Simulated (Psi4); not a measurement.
# doublet [CH6N]2+ at 3 levels

Aim: a comparison of 3 runs (U-wB97X-V/def2-TZVP, UDSD-PBEP86/def2-TZVP, UMP3/def2-TZVP) of doublet [CH6N]2+. 

The calculation is run with Psi4 1.11.

### 1 Starting point

[CH6N]2+ has 8 atoms, charge +2, and is taken as a doublet. SMILES of the parent species: `C[NH3+]`. Geometry: relaxed at PBE0-D4/def2-TZVP. That shape belongs to the parent species and isn't relaxed for this state.

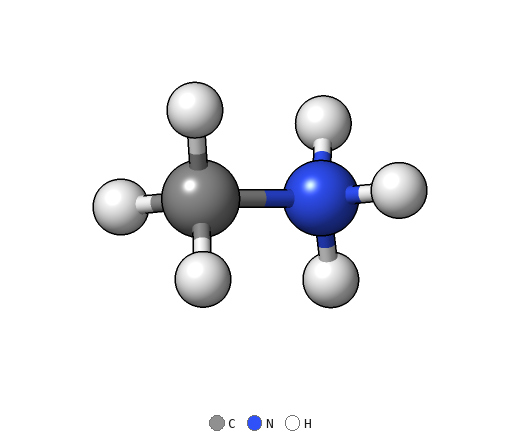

Viewed from a chosen angle; carbon grey, nitrogen blue, hydrogen white.

### 2 A single-point energy at U-wB97X-V/def2-TZVP (run 1)

Contents of ch6n.py:

```python
import psi4

psi4.set_memory('1600 MB')
psi4.set_num_threads(1)
psi4.core.set_output_file('output.dat', False)

m = psi4.geometry("""
2 2
C     -0.225100     0.293000    -0.663400
N      0.218700    -0.284600     0.644500
H     -0.041000    -0.440800    -1.444600
H     -1.286800     0.519400    -0.597800
H      0.345600     1.199300    -0.851500
H      0.065500     0.371300     1.413900
H      1.214900    -0.515300     0.632300
H     -0.291800    -1.142300     0.866700
units angstrom
symmetry c1
no_reorient
no_com
""")

options = {'basis': 'def2-TZVP', 'reference': 'uks', 'puream': True, 'e_convergence': 1e-09, 'd_convergence': 1e-08, 'scf_type': 'pk', 'dft_radial_points': 99, 'dft_spherical_points': 590, 'maxiter': 200}
psi4.set_options(options)

E, wfn = psi4.energy("wb97x-v", return_wfn=True)
print(f'wb97x-v energy: {E:.10f} Eh')
for k, v in sorted(psi4.core.scalar_variables().items()):
    print(f'{k:45s} {v:18.10f}')
```

Command:

```sh
$ python ch6n.py
```

output.dat:

```text
[...]
  Running in c1 symmetry.
[...]
  Nuclear repulsion =   47.967518291850354
[...]
  Multiplicity = 2
[...]
  Nalpha       = 9
  Nbeta        = 8
[...]
    Number of basis functions: 98
[...]
   @UKS iter   1:   -95.40153775315207    7.00453e-01   3.07773e-03 ADIIS/DIIS
[...]
   @UKS iter  22:   -95.46447029044644   -6.40910e-12   6.06560e-09 DIIS
[...]
   @S^2 Observed:                7.536407245E-01
[...]
    Orbital Energies [Eh]
    ---------------------
    Alpha Occupied:
       1A    -15.042174     2A    -10.920532     3A     -1.652589
       4A     -1.424521     5A     -1.228935     6A     -1.203561
       7A     -1.146000     8A     -1.121400     9A     -1.069013
    Alpha Virtual:
      10A     -0.350542    11A     -0.298520    12A     -0.275503
      13A     -0.261784    14A     -0.255895    15A     -0.253628
      16A     -0.237263    17A     -0.146834    18A     -0.145535
      19A     -0.136684    20A     -0.092294    21A     -0.083792
      22A      0.005085    23A      0.065955    24A      0.069424
      25A      0.098753    26A      0.105114    27A      0.116780
[...]
  @UKS Final Energy:   -95.46447029044644
   => Energetics <=
    Nuclear Repulsion Energy =             47.9675182918503538
    One-Electron Energy =                -212.2153380396834734
    Two-Electron Energy =                  78.2548912244697732
    DFT Exchange-Correlation Energy =      -9.5414803325703748
    Empirical Dispersion Energy =           0.0000000000000000
    VV10 Nonlocal Energy =                  0.0699385654872841
    Total Energy =                        -95.4644702904464424
[...]
 Multipole Moments:
 ------------------------------------------------------------------------------------
     Multipole            Electronic (a.u.)      Nuclear  (a.u.)        Total (a.u.)
 ------------------------------------------------------------------------------------
 L = 1.  Multiply by 2.5417464519 to convert [e a0] to [Debye]
 Dipole X            :         -0.4844499            0.3528119           -0.1316380
 Dipole Y            :          0.3256470           -0.4584476           -0.1328005
 Dipole Z            :         -1.0829886            1.0395383           -0.0434503
 Magnitude           :                                                    0.1919700
[...]
```

On the terminal:

```text
wb97x-v energy: -95.4644702904 Eh
CURRENT ENERGY                                    -95.4644702904
CURRENT REFERENCE ENERGY                          -95.4644702904
DD SOLVATION ENERGY                                 0.0000000000
DFT FUNCTIONAL TOTAL ENERGY                       -95.4644702904
DFT TOTAL ENERGY                                  -95.4644702904
DFT VV10 ENERGY                                     0.0699385655
DFT XC ENERGY                                      -9.5414803326
GRID ELECTRONS ALPHA                                8.9999999743
GRID ELECTRONS BETA                                 7.9999999657
GRID ELECTRONS TOTAL                               16.9999999400
NUCLEAR REPULSION ENERGY                           47.9675182919
ONE-ELECTRON ENERGY                              -212.2153380397
PCM POLARIZATION ENERGY                             0.0000000000
PE ENERGY                                           0.0000000000
SCF ITERATION ENERGY                              -95.4644702904
SCF ITERATIONS                                     22.0000000000
SCF TOTAL ENERGY                                  -95.4644702904
TWO-ELECTRON ENERGY                                78.2548912245
XC GRID RADIAL POINTS                              99.0000000000
XC GRID SPHERICAL POINTS                          590.0000000000
XC GRID TOTAL POINTS                           444194.0000000000
```

Run time: 6.9 min. Hardware: 1 thread of AMD EPYC 7R43 (Zen 3), shared host; peak memory 0.9 GiB.

### 3 A single-point energy at UDSD-PBEP86/def2-TZVP (density fitting for correlation) (run 2)

Contents of input.json:

```json
{
 "schema_name": "qcschema_input",
 "schema_version": 1,
 "molecule": {
  "schema_name": "qcschema_molecule",
  "schema_version": 2,
  "symbols": ["C", "N", "H", "H", "H", "H", "H", "H"],
  "geometry": [-0.42537735, 0.55368975, -1.25364431, 0.4132831, -0.53781606, 1.21792849, -0.07747877, -0.83299128, -2.72989836, -2.43169958, 0.98152375, -1.12967828, 0.65308935, 2.26634854, -1.6091018, 0.12377706, 0.70165531, 2.67188377, 2.29582827, -0.97377587, 1.19487383, -0.55142208, -2.15863415, 1.63782563],
  "molecular_charge": 2,
  "molecular_multiplicity": 2,
  "fix_symmetry": "c1"
 },
 "driver": "energy",
 "model": {
  "method": "dsd-pbep86",
  "basis": "def2-TZVP"
 },
 "keywords": {
  "reference": "uks",
  "puream": true,
  "e_convergence": 1e-09,
  "d_convergence": 1e-08,
  "scf_type": "pk",
  "dft_radial_points": 99,
  "dft_spherical_points": 590,
  "num_frozen_docc": 2,
  "maxiter": 200
 }
}
```

Command:

```sh
$ psi4 --qcschema input.json -n 1 --memory 1600MB
```

stdout:

```text
[...]
  Running in c1 symmetry.
[...]
  Nuclear repulsion =   47.967518301689267
[...]
  Multiplicity = 2
[...]
  Nalpha       = 9
  Nbeta        = 8
[...]
    Number of basis functions: 98
[...]
   @UKS iter   1:   -95.06368336592844    6.79078e-01   2.81134e-03 DIIS/ADIIS
[...]
   @UKS iter  32:   -95.12724638872861    1.75007e-10   7.51334e-09 DIIS
[...]
   @S^2 Observed:                7.603439459E-01
[...]
    Orbital Energies [Eh]
    ---------------------
    Alpha Occupied:
       1A    -15.752610     2A    -11.514321     3A     -1.721252
       4A     -1.474010     5A     -1.245864     6A     -1.210765
       7A     -1.144921     8A     -1.133675     9A     -1.073142
    Alpha Virtual:
      10A     -0.354562    11A     -0.299407    12A     -0.280864
      13A     -0.261106    14A     -0.258520    15A     -0.256850
      16A     -0.235334    17A     -0.155954    18A     -0.150123
      19A     -0.145271    20A     -0.097211    21A     -0.085692
      22A      0.009981    23A      0.071020    24A      0.074635
      25A      0.103539    26A      0.118948    27A      0.137400
[...]
  @UKS Final Energy:   -95.12724638872861
   => Energetics <=
    Nuclear Repulsion Energy =             47.9675183016892674
    One-Electron Energy =                -212.1523734945967874
    Two-Electron Energy =                  73.0349407032383908
    DFT Exchange-Correlation Energy =      -3.9773318990594779
    Empirical Dispersion Energy =           0.0000000000000000
    VV10 Nonlocal Energy =                  0.0000000000000000
    Total Energy =                        -95.1272463887286079
[...]
 Multipole Moments:
 ------------------------------------------------------------------------------------
     Multipole            Electronic (a.u.)      Nuclear  (a.u.)        Total (a.u.)
 ------------------------------------------------------------------------------------
 L = 1.  Multiply by 2.5417464519 to convert [e a0] to [Debye]
 Dipole X            :         -0.1541470           -0.0591378           -0.2132847
 Dipole Y            :         -0.1296107            0.0767526           -0.0528581
 Dipole Z            :         -0.0921215           -0.1740875           -0.2662090
 Magnitude           :                                                    0.3451834
[...]
```

The result, in JSON:

```text
{
 "driver": "energy",
 "model": {
  "method": "dsd-pbep86",
  "basis": "def2-TZVP"
 },
 "success": true,
 "return_result": -95.31194217426372,
 "properties": {
  "calcinfo_nbasis": 98,
  "calcinfo_nmo": 98,
  "calcinfo_nalpha": 9,
  "calcinfo_nbeta": 8,
  "calcinfo_natom": 8,
  "nuclear_repulsion_energy": 47.96751830168927,
  "return_energy": -95.31194217426372,
  "scf_one_electron_energy": -212.1523734945968,
  "scf_two_electron_energy": 73.03494070323839,
  "scf_xc_energy": -3.977331899059478,
  "scf_dipole_moment": [-0.21328474559613064, -0.0528581097130526, -0.26620901161087596],
  "scf_total_energy": -95.12724638872861,
  "scf_iterations": 32
 }
}
```

Run time: 2.1 min. Hardware: 1 thread of AMD EPYC 7R43 (Zen 3), shared host; peak memory 0.81 GiB.

### 4 The energy at UMP3/def2-TZVP (run 3)

Contents of ch6n.xyz:

```xyz
8
CH6N
C     -0.225100     0.293000    -0.663400
N      0.218700    -0.284600     0.644500
H     -0.041000    -0.440800    -1.444600
H     -1.286800     0.519400    -0.597800
H      0.345600     1.199300    -0.851500
H      0.065500     0.371300     1.413900
H      1.214900    -0.515300     0.632300
H     -0.291800    -1.142300     0.866700
```

Contents of job.py:

```python
import psi4

psi4.set_memory(1600000000)
psi4.set_num_threads(1)
psi4.set_output_file('psi4.out', False)

with open('ch6n.xyz') as f:
    atoms = ''.join(f.readlines()[2:])
mol = psi4.geometry('2 2\n' + atoms + 'symmetry c1\nno_reorient\nno_com')

psi4.set_options({
    'basis': 'def2-TZVP',
    'reference': 'uhf',
    'puream': True,
    'e_convergence': 1e-09,
    'd_convergence': 1e-08,
    'scf_type': 'pk',
    'num_frozen_docc': 2,
    'maxiter': 200,
    'mp_type': 'conv',
})

result = psi4.energy("mp3", molecule=mol)
print('E =', round(result, 9))
for k, v in sorted(psi4.core.scalar_variables().items()):
    print(f'{k:45s} {v:18.10f}')
```

Command:

```sh
$ python job.py
```

psi4.out:

```text
[...]
  Running in c1 symmetry.
[...]
  Nuclear repulsion =   47.967518291850354
[...]
  Multiplicity = 2
[...]
  Nalpha       = 9
  Nbeta        = 8
[...]
    Number of basis functions: 98
[...]
   @UHF iter   1:   -94.78863878395671    6.94034e-01   3.29314e-03 ADIIS/DIIS
[...]
   @UHF iter  28:   -94.89038043588873    2.16573e-11   2.85000e-09 DIIS
[...]
   @S^2 Observed:                7.657315660E-01
[...]
    Orbital Energies [Eh]
    ---------------------
    Alpha Occupied:
       1A    -16.185931     2A    -11.887719     3A     -1.819646
       4A     -1.560185     5A     -1.309872     6A     -1.268880
       7A     -1.194657     8A     -1.190867     9A     -1.127111
    Alpha Virtual:
      10A     -0.311669    11A     -0.254058    12A     -0.235933
      13A     -0.218887    14A     -0.214764    15A     -0.209791
      16A     -0.183854    17A     -0.113661    18A     -0.103395
      19A     -0.100752    20A     -0.047323    21A     -0.033831
      22A      0.057250    23A      0.119232    24A      0.128294
      25A      0.152193    26A      0.179833    27A      0.199836
[...]
  @UHF Final Energy:   -94.89038043588873
   => Energetics <=
    Nuclear Repulsion Energy =             47.9675182918503538
    One-Electron Energy =                -212.0725575058926609
    Two-Electron Energy =                  69.2146587781535771
    Total Energy =                        -94.8903804358887299
  UHF NO Occupations:
  HONO-2 :    7  A 1.9995924
  HONO-1 :    8  A 1.9930361
[...]
 Multipole Moments:
 ------------------------------------------------------------------------------------
     Multipole            Electronic (a.u.)      Nuclear  (a.u.)        Total (a.u.)
 ------------------------------------------------------------------------------------
 L = 1.  Multiply by 2.5417464519 to convert [e a0] to [Debye]
 Dipole X            :         -0.5434554            0.3528119           -0.1906436
 Dipole Y            :          0.3631025           -0.4584476           -0.0953451
 Dipole Z            :         -1.2144865            1.0395383           -0.1749482
 Magnitude           :                                                    0.2757581
[...]
	SCS-MP2 Total Energy (a.u.)        :   -95.24171449779155
	SOS-MP2 Total Energy (a.u.)        :   -95.24368610450828
[...]
	SOS-PI-MP2 Total Energy (a.u.)     :   -95.27086346363286
[...]
	MP2 Total Energy (a.u.)            :   -95.23777128435808
[...]
	SCS-MP3 Total Energy (a.u.)        :   -95.24829062486384
[...]
	MP3 Total Energy (a.u.)            :   -95.26407579264723
[...]
```

Wall time 45 s (1 thread of AMD EPYC 7R43 (Zen 3), shared host); peak memory 1.2 GiB.

### 5 All runs side by side

```
run                                                    level  frozen core orbitals  fitting correlation  energy (Eh)  HOMO energy (eV)  LUMO energy (eV)   ⟨S²⟩  wall time
  1                                      U-wB97X-V/def2-TZVP                     0                    –   -95.464470            -28.72            -21.16  0.754    6.9 min
  2  UDSD-PBEP86/def2-TZVP (density fitting for correlation)                     2      density fitting   -95.311942            -28.68            -20.43  0.760    2.1 min
  3                                           UMP3/def2-TZVP                     2                 none   -95.264076            -30.03            -18.36  0.766       45 s
```

### 6 Results

| quantity | value |
| --- | --- |
| run 3: total energy | -95.26408 Eh |
| run 3: HOMO energy (Hartree–Fock orbitals) (highest over α and β) | -30.03 eV |
| run 3: LUMO energy (Hartree–Fock orbitals) (lowest over α and β) | -18.36 eV |
| run 3: correlation energy (2 core orbitals frozen) | -373.7 mEh |
| run 3: ⟨S²⟩ of the reference determinant | 0.766 |

In words: Totals of different functionals can't be ranked against each other. All runs together took 9.7 min, the longest 6.9 min.
